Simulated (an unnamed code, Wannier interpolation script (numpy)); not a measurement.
# Spin Hall response of 1T TiSe2 monolayer

Wanted: a Wannier model of 1T TiSe2 monolayer with spin–orbit coupling and its spin Hall conductivity.

Program: the unnamed code. Level of theory: PBE, plane waves, spinors with spin–orbit coupling; Wannier interpolation. Results are calculated unless marked as measured.

## 1. The structure

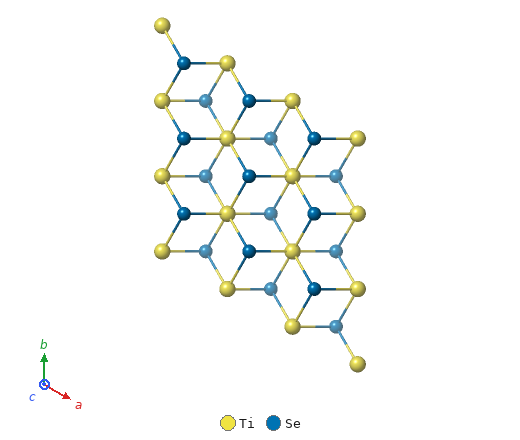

The starting structure, seen from above (titanium yellow, selenium blue). 3×3×1 cells are drawn. Some periodic images of atoms are drawn too.

The cell holds 3 atoms: 1 Ti and 2 Se. Its edges and angles: a = 3.842 Å, b = 3.842 Å, c = 16.230 Å, α = 90.0°, β = 90.0°, γ = 120.0°. own sheet built from covalent radii, 13 A of vacuum; start for a relaxation. Vacuum lies along c.

 

## 2. Coarse relaxation

The built sheet is only a guess, so atoms and in-plane cell are relaxed first, cheaply: no spin–orbit coupling and a coarse mesh. The height of the cell is held.

input.yaml

```yaml
crystal:
  lattice:
    - [3.8416, 0.0, 0.0]
    - [-1.9208, 3.326923, 0.0]
    - [0.0, 0.0, 16.23]
  atoms:
    - { symbol: Ti, position: [0.0, 0.0, 0.5] }
    - { symbol: Se, position: [0.33333333, 0.66666667, 0.5995455] }
    - { symbol: Se, position: [0.66666667, 0.33333333, 0.4004545] }
kpoints:
  mp_grid: { grid: [5, 5, 1] }
scf:
  occupations: { method: fermi_dirac, width: 0.05 }
  max_iter: 100
hamiltonian:
  xc: pbe
relax:
  adjacent_minimum: "off"
  f_tol: 0.05
  max_steps: 40
  cell: { fix: [c, alpha, beta] }
```

Started as:

```
$ dft run input.yaml --threads 4 --pin off --max-ram 10240MiB --backend cpu --events-out ev --progress --plain --runs-dir out
```

Numbers of over 12 decimals in the logs are rounded to 6 here.

Output:

```text
Engine: dft, x86_64-unknown-linux-gnu
Pseudopotentials: kind: paw
Pseudopotential: Ti, paw, valence charge 12, recommended cutoff 420 eV (normal), Ti.paw
Pseudopotential: Se, paw, valence charge 16, recommended cutoff 420 eV (normal), Se.paw
Functional definition: PBE
  parameter kappa = 0.804
  parameter beta = 0.066725
  exchange = pbe_x(kappa = kappa, mu = beta*pi^2/3)
[...]
F+E_penalty+E_count = -13441.16417805 eV   max|allowed force component| = 1.235e-2 eV/Å   (the final SCF, on the basis selected at the relaxed cell)
  cell:  # Å, volume = 175.2830 Å³
    - [3.531387, 0.0, 0]
    - [-1.765694, 3.058271, 0]
    - [0, 0, 16.23]
  atoms:
    - { symbol: Ti, position: [0, 0, 0.5] }
    - { symbol: Se, position: [0.333333, 0.666667, 0.595870] }
    - { symbol: Se, position: [0.666667, 0.333333, 0.404130] }
[key lines of the parts left out:]
SCF converged after 7 iterations
Free energy (F): -13441.164178 eV
Fermi energy:    0.205155 eV
P = ⅓ Tr σ = -0.0162 GPa (-0.162 kbar)
```

It took 2.9 s on 4 threads of AMD EPYC 9R14 (Zen 4), shared host; peak memory 0.56 GiB; 8.8 s of CPU time.

Step by step:

```tsv
step	energy less that of the first step (eV)	largest force component (eV/Å)	pressure (GPa)	volume (Å³)
1	0.0000	1.3954	-4.13	207.43
2	-0.4366	0.3809	-0.68	196.71
3	-0.6095	0.1356	-0.33	180.84
4	-0.6117	0.1630	0.29	169.77
5	-0.6274	0.0120	-0.02	175.28
6*	-0.6264	0.0124	-0.02	175.28
```

Relaxation steps marked * repeat the geometry before them on a plane-wave basis chosen anew for their cell, so energy and pressure can jump there.

The run keeps the 12 symmetry operations that it works with, so distortions that break them were not tested.

```tsv
cell as run	before	after	change
a (Å)	3.842	3.531	-8.1 %
b (Å)	3.842	3.531	-8.1 %
```

The atoms that moved most (Å, along periodic axes as changes of fractional coordinates times the final cell, across vacuum about the mean position):

```tsv
atom	dx	dy	dz	length
Se3	0.000	0.000	0.060	0.060
Se2	0.000	0.000	-0.060	0.060
```

The relaxed structure:

```cif
data_structure
_symmetry_space_group_name_H-M 'P 1'
_symmetry_Int_Tables_number 1
_cell_length_a 3.5314
_cell_length_b 3.5314
_cell_length_c 16.2300
_cell_angle_alpha 90.000
_cell_angle_beta 90.000
_cell_angle_gamma 120.000
_cell_volume 175.28
loop_
_atom_site_label
_atom_site_type_symbol
_atom_site_fract_x
_atom_site_fract_y
_atom_site_fract_z
_atom_site_occupancy
Ti1 Ti 0.00000 0.00000 0.50000 1
Se2 Se 0.33333 0.66667 0.59587 1
Se3 Se 0.66667 0.33333 0.40413 1
```

## 3. Relaxation

A finer mesh and a tighter force limit carry the relaxation on; a new start also renews the basis for the changed cell.

input.yaml

```yaml
crystal:
  lattice:
    - [3.5313871341, 0.0, 0.0]
    - [-1.765693567, 3.0582709687, 0.0]
    - [0.0, 0.0, 16.23]
  atoms:
    - { symbol: Ti, position: [0.0, 0.0, 0.5] }
    - { symbol: Se, position: [0.3333333333, 0.6666666667, 0.5958703214] }
    - { symbol: Se, position: [0.6666666667, 0.3333333333, 0.4041296786] }
kpoints:
  mp_grid: { grid: [8, 8, 1] }
scf:
  occupations: { method: fermi_dirac, width: 0.05 }
  max_iter: 100
hamiltonian:
  xc: pbe
relax:
  adjacent_minimum: "off"
  f_tol: 0.01
  max_steps: 60
  cell: { fix: [c, alpha, beta] }
```

Output:

```text
[...]
Crystal: 3 atoms, lattice volume = 175.283 Å³
Basis set: ecut = 420 eV, 3409 PW (Γ), exchange–correlation on 48×48×240 points (8 copies of the dense FFT grid, shifted against one another)
Bands: 27, of which v1, the nominal top of the filled ones, is band 22 counted from 1 (21 counted from 0)
Symmetry: 12 space group operations
[...]
k-points: 10 of 64
[...]
0.000000      -0.000000       0.001356
  P = ⅓ Tr σ = 0.0147 GPa (0.147 kbar)
--- Relaxed structure (3 steps of the walk, 2 accepted, 1 SCFs on fresh bases) ---
[...]
cell:  # Å, volume = 175.9663 Å³
    - [3.538264, -2.892366660603746e-11, 0]
    - [-1.769132, 3.064226, 0]
    - [0, 0, 16.23]
  atoms:
    - { symbol: Ti, position: [0, 0, 0.5] }
    - { symbol: Se, position: [0.333333, 0.666667, 0.595426] }
    - { symbol: Se, position: [0.666667, 0.333333, 0.404574] }
[key lines of the parts left out:]
SCF converged after 6 iterations
Free energy (F): -13441.194437 eV
Fermi energy:    0.150190 eV
```

Elapsed: 2.1 s, on 4 threads; peak memory 0.56 GiB; 7 s of CPU time.

Step by step:

```tsv
step	energy less that of the first step (eV)	largest force component (eV/Å)	pressure (GPa)	volume (Å³)
1	0.0000	0.0476	0.00	175.28
2	0.0000	0.0671	0.07	176.60
3	-0.0005	0.0005	0.01	175.97
4*	-0.0005	0.0005	0.01	175.97
```

Relaxation steps marked * repeat the geometry before them on a plane-wave basis chosen anew for their cell, so energy and pressure can jump there. Relaxation step 2 was tried and not accepted.

Forces are held to the 12 operations that the run works with; a distortion that breaks them can't arise in this run.

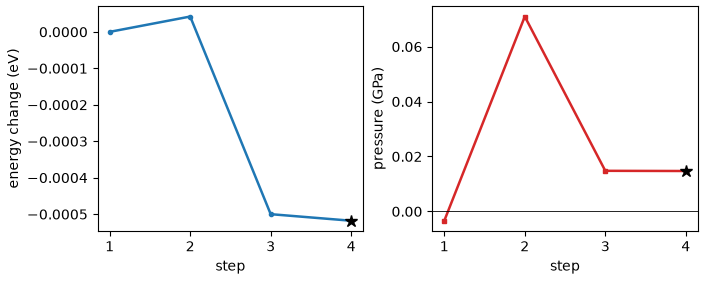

Energy and pressure along the relaxation. Stars mark steps on a basis chosen anew.

```tsv
cell as run	before	after	change
a (Å)	3.531	3.538	+0.2 %
b (Å)	3.531	3.538	+0.2 %
```

The relaxed structure:

```xyz
3
Lattice="3.5383 0.0000 0.0000 -1.7691 3.0642 0.0000 0.0000 0.0000 16.2300" Properties=species:S:1:pos:R:3
Ti    0.0000    0.0000    8.1150
Se    0.0000    2.0428    9.6638
Se    1.7691    1.0214    6.5662
```

## 4. SCF on spinors

Without spin–orbit coupling the spin Hall conductivity of a non-magnetic crystal vanishes, so the run uses two-component states. It also sets the energy scale for the windows of the Wannier step. A path through the zone is solved too, as a test for the model.

input.yaml

```yaml
crystal:
  lattice:
    - [3.5382638888, 0.0, 0.0]
    - [-1.7691319444, 3.064226413, 0.0]
    - [0.0, 0.0, 16.23]
  atoms:
    - { symbol: Ti, position: [0.0, 0.0, 0.5] }
    - { symbol: Se, position: [0.3333333333, 0.6666666667, 0.5954259643] }
    - { symbol: Se, position: [0.6666666667, 0.3333333333, 0.4045740357] }
kpoints:
  mp_grid: { grid: [7, 7, 1] }
  band_path:
    path:
      - [0.0, 0.0, 0.0]
      - [0.5, 0.0, 0.0]
      - [0.3333333333, 0.3333333333, 0.0]
      - [0.0, 0.0, 0.0]
    npoints: 15
scf:
  occupations: { method: fermi_dirac, width: 0.05 }
  n_extra_bands: 14
  max_iter: 120
hamiltonian:
  xc: pbe
magnetization:
  noncollinear: true
  spin_orbit: true
output:
  write_bands: true
  eigenvalues: true
checkpoint:
  write: ck
```

Output:

```text
[...]
non-collinear run that drives no moment, with spin-orbit: no starting moment large enough to seed its density (crystal.atoms[].spin), no starting occupations that ask for one, no magnetisation constraint and no magnetic field, so the semilocal B_xc is pinned to zero
Crystal: 3 atoms, lattice volume = 175.966 Å³
Basis set: ecut = 420 eV, 3409 PW (Γ)
Bands: 58, of which v1, the nominal top of the filled ones, is band 44 counted from 1 (43 counted from 0)
Symmetry: 12 space group operations + 12 with time reversal
[...]
k-points: 8 of 49
Projection manifold: j_resolved (fully-relativistic pseudo-atomic orbitals)
[...]
SCF iter   1: F=—  HF=-13442.085462 eV  |F-HF|=—  |Δ(HF+E_count)|=         —  Δρ=3.11e-2  dr2=2.12e0  dr2_m=0.00e0 (ungated)  ethr=3.10e-3  |M|=0.00e0 ∫|m|=0.00e0 μB  |m|>n=0.0e0 m-floor=0.0e0 τ_xc=0.0e0  β_m=1.00  ⟨swp⟩=10.0  Hψ=1218  notcnv=0  defer=10
[...]
spin=Noncollinear: LDOS preconditioning applied to the charge; magnetization (m_x, m_y, m_z) channels mix plain (no charge-response kernel on spin).
SCF iter   2: F=—  HF=-13442.452782 eV  |F-HF|=—  |Δ(HF+E_count)|=   3.67e-1  Δρ=4.41e-2  dr2=4.40e0  dr2_m=0.00e0 (ungated)  ethr=3.10e-3  |M|=0.00e0 ∫|m|=0.00e0 μB  |m|>n=0.0e0 m-floor=0.0e0 τ_xc=0.0e0  β_m=0.61  ⟨swp⟩=3.1  Hψ=534  notcnv=0  defer=30
[...]
SCF iter   9: F=-13441.594779 eV  HF=-13441.594779 eV  |F-HF|=6.08e-9  |Δ(HF+E_count)|=   3.98e-9  Δρ=2.34e-6  dr2=1.24e-8  dr2_m=0.00e0 (ungated)  ethr=2.27e-10  |M|=0.00e0 ∫|m|=0.00e0 μB  |m|>n=0.0e0 m-floor=0.0e0 τ_xc=0.0e0  ⟨swp⟩=13.5  Hψ=850  notcnv=0
SCF 1 converged in 9 iterations: F = -13441.594779 eV  dr2 = 1.24e-8
[...]
NSCF: frozen V_eff on 46 k-points
SCF converged after 9 iterations
Magnetization: |M| = 0.0000 μB,  M = (+0.0000, +0.0000, +0.0000) μB
Absolute magnetization: 0.0000 μB (∫|m|)
  site 0: m = (+0.0000, +0.0000, +0.0000) μB, |m| = 0.0000 μB  (R = 1.06 Å)
  site 1: m = (+0.0000, +0.0000, +0.0000) μB, |m| = 0.0000 μB  (R = 1.06 Å)
  site 2: m = (+0.0000, +0.0000, +0.0000) μB, |m| = 0.0000 μB  (R = 1.06 Å)
Free energy (F): -13441.594779 eV
[...]
Internal energy: -13441.586395 eV  (E = F + TS)
E sigma→0 (E₀):  -13441.590587 eV
Entropy (-TS):   -0.008383 eV (-2.794 meV/atom)
Fermi energy:    0.162759 eV
[...]
--- Band table (eV; the first three rows and the last of 8) ---
  k-point 0: bands = [... 40 lower, 0.5134, 0.5134, 0.6513, 0.6513, 0.6540, 0.6540, 0.8271, 0.8271, ... 10 higher]
  k-point 1: bands = [... 40 lower, -0.7462, -0.7462, -0.1971, -0.1971, 0.7167, 0.7167, 1.4002, 1.4002, ... 10 higher]
  k-point 2: bands = [... 40 lower, -1.0372, -1.0372, -0.7252, -0.7252, 0.4053, 0.4053, 1.6245, 1.6245, ... 10 higher]
  k-point 7: bands = [... 40 lower, -2.1584, -2.1584, -1.8645, -1.8645, 1.2524, 1.2524, 1.5586, 1.5586, ... 10 higher]
```

Run time: 12 s. Hardware: 4 threads; peak memory 1.1 GiB.

Reading the cycles: dr2 is the Hartree energy of the density residual (eV), the measure of convergence; HF is the Harris–Foulkes estimate of the energy, which meets the free energy F at convergence.

Read from the output:

| Property | Result |
| --- | --- |
| Fermi energy | 0.1628 eV |

The run, held to time reversal, converged; its Fermi energy lies at 0.16 eV on this program's zero.

## 5. Topological invariants

The run restarts from the converged density, follows the filled states over planes of the zone, and reads parities where the symmetry of the state allows it.

input.yaml, the sections that differ from step 4:

```yaml
kpoints:
  mp_grid: { grid: [7, 7, 1] }
checkpoint:
  read: ck
output:
  topological_invariants: true
# crystal, scf, hamiltonian, magnetization: as in step 4
```

Output:

```text
[...]
Crystal: 3 atoms, lattice volume = 175.966 Å³
Basis set: ecut = 420 eV, 3409 PW (Γ)
Bands: 58, of which v1, the nominal top of the filled ones, is band 44 counted from 1 (43 counted from 0)
Symmetry: 12 space group operations + 12 with time reversal
[...]
k-points: 8 of 49
[...]
--- Topological invariants of the lowest 44 bands, as many as the electrons (of this functional, at the state reached) ---
  two sampled axes: the sheet's index is ν = 1
  bands 44 and 45 are separated throughout the plane, as estimated from the states at the SCF's k-points
  smallest direct gap kept (no minimum is searched for): 0.0027 eV, known to 1.3e-4 eV, at k = (0.0000, 0.0000, 0.0000) in reciprocal vectors
  plane       ν
  k3 = 0      1
[key lines of the parts left out:]
Converged-ψ floor refinement (derivative, response, wavefunction or occupation consumer): ⟨swp⟩=6.5  Hψ=1842  notcnv=0
SCF converged after 3 iterations
Magnetization: |M| = 0.0000 μB,  M = (+0.0000, +0.0000, +0.0000) μB
Free energy (F): -13441.594779 eV
Fermi energy:    0.162822 eV
```

Elapsed: 19 s, on 4 threads; peak memory 1.3 GiB; 66 s of CPU time.

Planes of the zone:

```tsv
normal	place	result
b3	centre	ν = 1
```

Odd-parity filled bands at the time-reversal-invariant points:

```tsv
k	odd bands
(0.0, 0.0, 0.0)	22
(0.0, 0.5, 0.0)	24
(0.5, 0.0, 0.0)	24
(0.5, 0.5, 0.0)	24
```

The Z₂ index is 1: the filled bands are those of a quantum spin Hall system, with protected edge states across the direct gap. But these bands overlap the next ones in energy by 0.45 eV, so the system conducts: the index belongs to the lowest 44 bands, and no quantised response follows.

## 6. Overlaps and projections

The dense sums are done on a tight-binding model made from this coarse mesh. The frozen window covers the Fermi energy, where the model has to be best; the outer window reaches high to give the trial orbitals states to project on.

Trial orbitals: Ti 4s, Ti 3d, Se 4s and Se 4p (28 spinor functions). The windows are counted from the Fermi energy of the run before: outer to 11.9 eV above it, frozen to 3.0 eV.

input.yaml, as its differences from that of step 5:

```diff
@@ -23,2 +23,10 @@
 output:
-  topological_invariants: true
+  wannier:
+    kmesh: [5, 5, 1]
+    projections:
+      - { species: Ti, l: s, shell: 4 }
+      - { species: Ti, l: d, shell: 3 }
+      - { species: Se, l: s, shell: 4 }
+      - { species: Se, l: p, shell: 4 }
+    seedname: w
+    disentanglement: { window: [-13.57, 12.07], frozen_window: [-13.57, 3.16] }
```

Output:

```text
[...]
Crystal: 3 atoms, lattice volume = 175.966 Å³
Basis set: ecut = 420 eV, 3409 PW (Γ)
Bands: 58, of which v1, the nominal top of the filled ones, is band 44 counted from 1 (43 counted from 0)
Symmetry: 12 space group operations + 12 with time reversal
[...]
k-points: 8 of 49
Projection manifold: j_resolved (fully-relativistic pseudo-atomic orbitals)
[...]
SCF iter   3: F=-13441.594779 eV  HF=-13441.594779 eV  |F-HF|=7.44e-10  |Δ(HF+E_count)|=   1.40e-9  Δρ=6.20e-7  dr2=8.74e-10  dr2_m=0.00e0 (ungated)  ethr=2.49e-11  |M|=0.00e0 ∫|m|=0.00e0 μB  |m|>n=0.0e0 m-floor=0.0e0 τ_xc=0.0e0  ⟨swp⟩=1.0  Hψ=585  notcnv=0
SCF 1 converged in 3 iterations: F = -13441.594779 eV  dr2 = 8.74e-10
[...]
WARN: eigensolver did not converge (k=0): 4 band(s) unlocked after 20 sweeps at ethr=1.63e-12 eV (storage-precision floor; scheduled 1.00e-12 eV) (lowest unlocked band 54, counted from 0; max residual 1.61e-4 eV among the unlocked bands, 1.61e-4 eV over every band; other slots of this pass that fall short are told together in one closing line; warning suppressed until the next SCF loop or pass starts)
WARN: eigensolver did not converge in 7 slots of this pass, the one above among them; of largest residual over every band (k=0): 4 band(s) unlocked (lowest unlocked band 54, counted from 0; max residual 1.61e-4 eV among the unlocked bands, 1.61e-4 eV over every band); of lowest unlocked band (k=0): band 54
the Wannier pass solved 7 of the 25 points of its mesh, and has the states at the others by symmetry: states obtained by the crystal's operations at points that were solved too leave a residual of 8.83e-13 eV (read by the count's bands and the next), within 1.11e-5 eV
[...]
SCF converged after 3 iterations
Magnetization: |M| = 0.0000 μB,  M = (+0.0000, +0.0000, +0.0000) μB
Absolute magnetization: 0.0000 μB (∫|m|)
  site 0: m = (+0.0000, +0.0000, +0.0000) μB, |m| = 0.0000 μB  (R = 1.06 Å)
  site 1: m = (+0.0000, +0.0000, +0.0000) μB, |m| = 0.0000 μB  (R = 1.06 Å)
  site 2: m = (+0.0000, +0.0000, +0.0000) μB, |m| = 0.0000 μB  (R = 1.06 Å)
Free energy (F): -13441.594779 eV
[...]
Internal energy: -13441.586395 eV  (E = F + TS)
E sigma→0 (E₀):  -13441.590587 eV
Entropy (-TS):   -0.008383 eV (-2.794 meV/atom)
Fermi energy:    0.162822 eV
[...]
--- Band table (eV; the first three rows and the last of 8) ---
  k-point 0: bands = [... 40 lower, 0.5135, 0.5135, 0.6514, 0.6514, 0.6541, 0.6541, 0.8272, 0.8272, ... 10 higher]
  k-point 1: bands = [... 40 lower, -0.7461, -0.7461, -0.1971, -0.1971, 0.7168, 0.7168, 1.4003, 1.4003, ... 10 higher]
  k-point 2: bands = [... 40 lower, -1.0371, -1.0371, -0.7252, -0.7252, 0.4054, 0.4054, 1.6245, 1.6245, ... 10 higher]
  k-point 7: bands = [... 40 lower, -2.1584, -2.1584, -1.8645, -1.8645, 1.2525, 1.2525, 1.5586, 1.5586, ... 10 higher]
```

Run time: 19 s. Hardware: 4 threads; peak memory 1.3 GiB.

The run warns that some states missed the solver's threshold; the test on the path below shows whether that reached the model.

The run wrote the overlaps, projections and energies for the next step.

(Continued in part 2 of 2.)

[Logs and program files are shortened in this print: banners, set-up blocks, solver, clock and traceback lines can be left out without a mark of their own.]

[Logs are printed without paths, hosts, clocks, repeated set-up lines and the standing remarks that a program may print on its own settings, such as how far it seeks lower states.]

[Hosts, paths, dates, database ids (printed as entryN), source tags and the programs' standing remarks are cut or masked in the printed files.]

[Where a cell is said to come from a database of computed structures, the database is the Materials Project.]

[Lattice constants of own cells that a recipe calls measured were typed without a cited source.]
